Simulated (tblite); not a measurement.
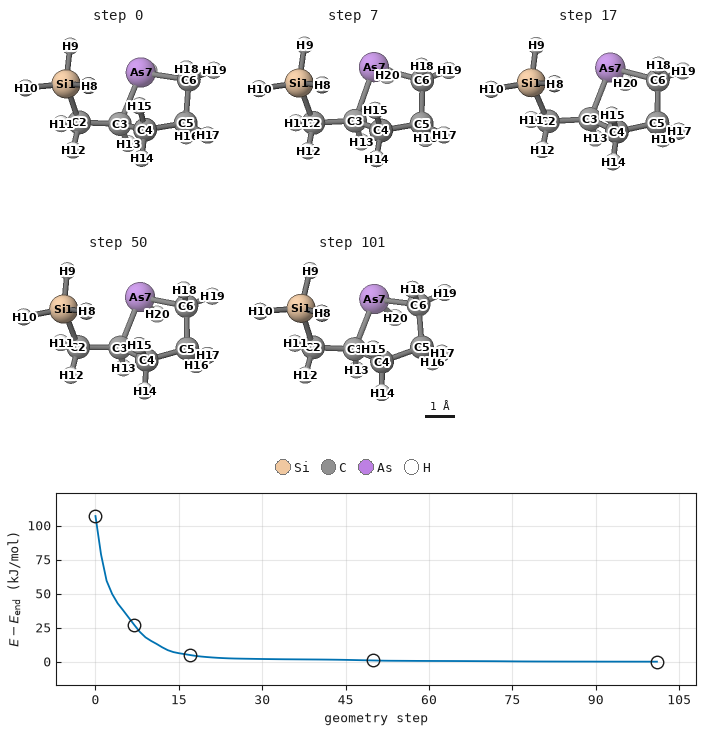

Frames of a relaxation of C5H13AsSi, marked on the history of the run. A ball-and-stick model, seen at a tilt.

Theory: tblite 0.8.0, GFN2-xTB geometry optimisation, gas phase. 

What happens along the run?

Answer. The largest move after the best rigid fit is that of H20, 0.81 Å. By element the largest moves are H 0.81 Å, As 0.29 Å, C 0.25 Å, Si 0.16 Å. Near-neighbour distances that change, for instance: Si1–As7 3.337 → 3.554 Å, Si1–C2 1.847 → 1.904 Å, As7–H20 1.571 → 1.519 Å, C2–C3 1.477 → 1.528 Å. Among the angles between lasting bonds that change: C6–As7–H20 110.8° → 93.1°, C3–As7–H20 109.2° → 93.6°, C4–C3–As7 95.3° → 106.8°. Among other motions, torsion angles change about C4–C5 by about 25°, C3–C4 by about 20°. Over 101 geometry steps the energy falls by 107.0 kJ/mol. From step 0 to 7: H20 moves most (0.25 Å), energy −80.1 kJ/mol. From step 7 to 17: H20 moves most (0.27 Å), energy −22.0 kJ/mol. From step 17 to 50: H atoms move most (0.19 Å), energy −3.99 kJ/mol. From step 50 to 101: H9 moves most (0.27 Å), energy −0.90 kJ/mol.

```tsv
step	E − E(0), kJ/mol
0	0.00
1	-28.20
2	-47.52
3	-57.22
4	-64.18
5	-69.36
6	-74.74
7	-80.08
8	-85.18
9	-89.09
10	-91.70
15	-100.75
20	-103.56
24	-104.53
29	-104.94
34	-105.20
39	-105.35
44	-105.57
48	-105.90
53	-106.29
58	-106.41
63	-106.48
67	-106.54
72	-106.64
77	-106.80
82	-106.87
87	-106.90
91	-106.93
96	-106.95
101	-106.97
```

Timing: the GFN2-xTB geometry optimisation behind this (20 atoms in its input) needed 0.47 s of wall time on one thread of AMD EPYC 9R45, with a peak memory of 0.18 GiB. The host was shared with other jobs, which can slow a run.
